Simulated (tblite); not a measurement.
# GFN2-xTB run of C4H4O (SMILES C=CC=C=O)

Aim: the energy change on altering one bond length of C4H4O at GFN2-xTB, from 2 runs. 

The calculation is run with tblite 0.8.0.

18 further runs of the same task are left out: 18 set aside as unsound or not needed.

## 1. The molecule

C4H4O has 9 atoms, charge 0, and is taken as a singlet. As SMILES, `C=CC=C=O`. Geometry: optimised at GFN2-xTB. This is one conformer, not always the lowest.

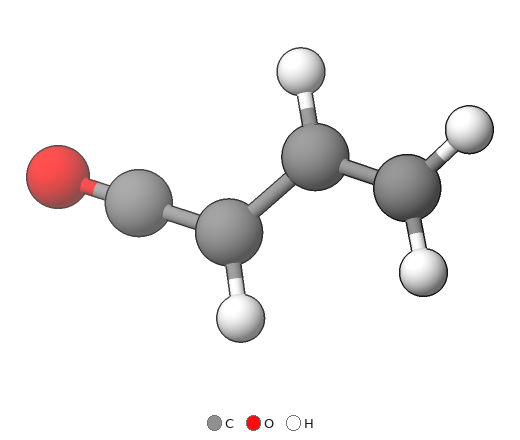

Viewed from a chosen angle; carbon grey, oxygen red, hydrogen white.

## 2. Vibrational wavenumbers at GFN2-xTB

Contents of geom.xyz:

```xyz
9

C     -0.200334     1.601689     0.233225
C      0.375415     0.406539     0.181118
C     -0.315130    -0.799141    -0.235894
C      0.237225    -1.974888    -0.289798
O      0.729364    -3.026566    -0.338481
H     -1.232705     1.748997    -0.035900
H      0.345542     2.472912     0.548112
H      1.413585     0.283689     0.456482
H     -1.352952    -0.713221    -0.518853
```

Contents of run.py:

```python
# GFN2-xTB harmonic vibrations
import json
import numpy as np
from tblite.interface import Calculator
from tblite.interface import symbols_to_numbers
from ase.data import atomic_masses

symbols = list(map(str, np.loadtxt("geom.xyz", skiprows=2, usecols=0, dtype=str, ndmin=1)))
numbers = np.array(symbols_to_numbers(symbols))
positions = np.loadtxt("geom.xyz", skiprows=2, usecols=(1, 2, 3), ndmin=2) / 0.5291772

xtb = Calculator("GFN2-xTB", numbers, positions, charge=0, uhf=0)
xtb.set("verbosity", 0)
xtb.set("accuracy", 0.01)
sp = xtb.singlepoint()
h = 0.005  # bohr
n = positions.size
H, D = np.zeros((n, n)), np.zeros((n, 3))
for a in range(n):
    g, d = [], []
    for sign in (1, -1):
        x = positions.ravel().copy()
        x[a] += sign * h
        xtb.update(x.reshape(-1, 3))
        y = xtb.singlepoint()
        g.append(y.get('gradient').ravel())
        d.append(y.get('dipole'))
    H[a], D[a] = (g[0] - g[1]) / (2 * h), (d[0] - d[1]) / (2 * h)
mass = np.repeat(atomic_masses[numbers], 3)
H = (H + H.T) / 2 / np.sqrt(np.outer(mass, mass))
# project out translations and rotations
com = positions - atomic_masses[numbers] @ positions / atomic_masses[numbers].sum()
T = [np.tile(v, len(numbers)) for v in np.eye(3)] + [np.cross(com, v).ravel() for v in np.eye(3)]
U, sv, _ = np.linalg.svd((np.array(T) * np.sqrt(mass)).T)
Q = U[:, (sv > 1e-3 * sv.max()).sum():]
w, V = np.linalg.eigh(Q.T @ H @ Q)
freq = np.sign(w) * np.sqrt(np.abs(w)) * 5140.487
inten = (((Q @ V).T / np.sqrt(mass)) @ D) ** 2
inten = inten.sum(axis=1) * 974.88
print(f"E = {sp.get('energy'):.8f} Eh, max gradient {np.abs(sp.get('gradient')).max():.2e} Eh/bohr")
print("mode   frequency/cm^-1   IR/(km/mol)")
for i, (v, s) in enumerate(zip(freq, inten), 1):
    print(f"{i:4d} {v:14.2f} {s:14.3f}")
zpe = freq[freq > 0].sum() / 2 / 219474.63
print(f"imaginary modes: {(freq < -10).sum()}, zero-point energy {zpe:.6f} Eh = {zpe * 627.5095:.4f} kcal/mol")
out = {k: np.asarray(sp.get(k)).tolist() for k in ("energy", "gradient", "charges", "dipole", "orbital-energies", "orbital-occupations")}
out.update(symbols=symbols, positions=(positions * 0.529177210903).tolist(), frequencies=freq.tolist(), intensities=inten.tolist(), zpe=zpe)
json.dump(out, open("results.json", "w"))
```

On the command line:

```bash
$ python run.py
```

What it wrote:

```text
E = -14.59609589 Eh, max gradient 2.76e-05 Eh/bohr
mode   frequency/cm^-1   IR/(km/mol)
   1         123.35          0.754
   2         145.92          2.269
   3         399.12          1.265
   4         431.66         28.454
   5         581.32         10.679
   6         581.99         15.664
   7         686.66         14.768
   8         858.63         12.697
   9         921.47          2.706
  10        1005.45         21.164
  11        1064.24         34.436
  12        1158.05         13.678
  13        1272.39          4.386
  14        1365.65          0.714
  15        1423.77          7.995
  16        1668.28         70.062
  17        2268.05       1492.870
  18        3065.75         17.987
  19        3077.76          9.345
  20        3108.09         19.970
  21        3141.59         38.163
imaginary modes: 0, zero-point energy 0.064584 Eh = 40.5272 kcal/mol
```

It took 2.9 s on 1 thread of Intel Xeon at 2.50GHz (Skylake/Cascade Lake), shared host.

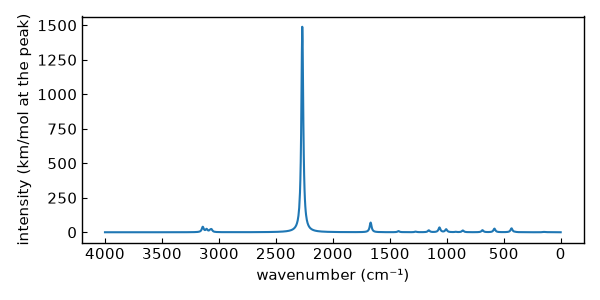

Harmonic infrared spectrum, unscaled, lines broadened by 10 cm⁻¹.

## 3. The distorted shape: energy and forces at GFN2-xTB

Contents of run.py:

```python
import json
import numpy as np
from tblite.interface import Calculator

symbols = ["C", "C", "C", "C", "O", "H", "H", "H", "H"]
numbers = np.array([6, 6, 6, 6, 8, 1, 1, 1, 1])
positions = np.array([  # bohr
    [-0.967483, 3.095615, 0.285891],
    [0.120092, 0.837203, 0.186000],
    [-1.186408, -1.440540, -0.603660],
    [-0.141748, -3.662102, -0.700300],
    [0.794535, -5.646787, -0.793350],
    [-2.917888, 3.376825, -0.222219],
    [0.065044, 4.741359, 0.880701],
    [2.671128, 0.533848, 0.860222],
    [-3.147358, -1.275302, -1.138112],
])

xtb = Calculator("GFN2-xTB", numbers, positions, charge=0, uhf=0)
xtb.set("verbosity", 0)
xtb.set("accuracy", 0.1)
xtb.add("spin-polarization", 1.0)
sp = xtb.singlepoint()

print(f"E(total): {sp.get('energy') * 627.5095:.8f} kcal/mol")
eps = np.atleast_2d(sp.get("orbital-energies")) * 27.211386
occ = np.atleast_2d(sp.get("orbital-occupations"))
filled = occ.sum(axis=0) if eps.shape[0] == 1 else occ[0]
homo = np.nonzero(filled > 0.5)[0].max()
print(f"HOMO {eps[0, homo]:.4f} eV")
if homo + 1 < eps.shape[1]:
    print(f"LUMO {eps[0, homo + 1]:.4f} eV, gap {eps[0, homo + 1] - eps[0, homo]:.4f} eV")
mu = sp.get("dipole") * 2.541746
print(f"dipole: {np.linalg.norm(mu):.4f} D, components " + " ".join(f"{c:.4f}" for c in mu))
q = sp.get("charges")
g = sp.get("gradient")
print("atom     charge      dE/dx        dE/dy        dE/dz   (Eh/bohr)")
for i, s in enumerate(symbols):
    print(f"{s:<2}{i + 1:<3} {q[i]:9.4f} {g[i, 0]:12.7f} {g[i, 1]:12.7f} {g[i, 2]:12.7f}")
print(f"gradient norm {np.linalg.norm(g):.6f} Eh/bohr")
out = {k: np.asarray(sp.get(k)).tolist() for k in ("energy", "gradient", "charges", "dipole", "orbital-energies", "orbital-occupations")}
out.update(symbols=symbols, positions=(positions * 0.529177210903).tolist())
json.dump(out, open("results.json", "w"))
```

On the command line:

```bash
$ python run.py
```

What it wrote:

```text
E(total): -9137.75272391 kcal/mol
HOMO -10.2410 eV
LUMO -7.3129 eV, gap 2.9280 eV
dipole: 1.7356 D, components -1.2751 1.1678 -0.1513
atom     charge      dE/dx        dE/dy        dE/dz   (Eh/bohr)
C 1     -0.0997   -0.0113386    0.0035320   -0.0025551
C 2      0.0165   -0.0586160    0.0064283   -0.0155722
C 3     -0.1148   -0.0076150   -0.0019374   -0.0026365
C 4      0.2501   -0.0013935    0.0025808    0.0003195
O 5     -0.2191    0.0007827   -0.0015399   -0.0001817
H 6      0.0486    0.0002367    0.0015114    0.0003174
H 7      0.0445    0.0005335   -0.0004730    0.0000631
H 8     -0.0220    0.0775175   -0.0091245    0.0204746
H 9      0.0959   -0.0001073   -0.0009777   -0.0002291
gradient norm 0.102289 Eh/bohr
```

It took 1.1 s on 1 thread of Intel Xeon at 2.50GHz (Skylake/Cascade Lake), shared host.

## 4. What came out

Level: GFN2-xTB.

| quantity | value |
| --- | --- |
| first shape: total energy | -14.59610 Eh |
| first shape: dipole moment | 1.46 D |
| first shape: HOMO energy | -10.19 eV |
| first shape: LUMO energy | -7.25 eV |
| first shape: HOMO–LUMO gap | 2.94 eV |
| first shape: largest force on an atom | 0.002 eV/Å |
| first shape: lowest harmonic wavenumber | 123 cm⁻¹ |
| first shape: highest harmonic wavenumber | 3142 cm⁻¹ |
| first shape: zero-point energy | 169.6 kJ/mol |
| distorted shape: total energy | -14.56194 Eh |
| distorted shape: dipole moment | 1.74 D |
| distorted shape: HOMO energy | -10.24 eV |
| distorted shape: LUMO energy | -7.31 eV |
| distorted shape: HOMO–LUMO gap | 2.93 eV |
| distorted shape: largest force on an atom | 4.149 eV/Å |
| energy change with the C2–H8 bond stretched from 1.081 to 1.405 Å | 0.930 eV |

**Reading.** With the C2–H8 bond stretched from 1.081 to 1.405 Å the energy rises by 0.93 eV (89.7 kJ/mol). All 21 modes (first shape) are real, so the shape is a minimum at this level.
